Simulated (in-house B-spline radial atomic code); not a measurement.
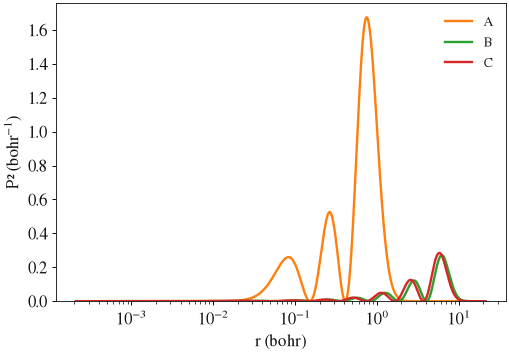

System: the Am⁴⁺ ion, configuration [Xe] 4f14 5d9 5f5 6s2 6p6 8p1 (open shells shared over both j by 2j + 1). Method: Dirac-Hartree-Fock, average of configuration, Fermi nucleus, basis-set limit; computed with an in-house B-spline radial code.

The plot shows the radial probability densities P² (large components) of 5d5/2, 8p3/2 and 8p1/2.

> Which curve belongs to which orbital?

A is 5d5/2; B is 8p3/2; C is 8p1/2. 5d5/2: outer maximum at 0.753 bohr, ⟨r⟩ = 0.827 bohr, 2 nodes, eigenvalue −182.9 eV; 8p1/2: outer maximum at 5.79 bohr, ⟨r⟩ = 5.69 bohr, 6 nodes, eigenvalue −17.7 eV; 8p3/2: outer maximum at 6.21 bohr, ⟨r⟩ = 6.07 bohr, 6 nodes, eigenvalue −16.6 eV.

Run time: the run behind this took 1.9 s on one thread (processor not recorded).
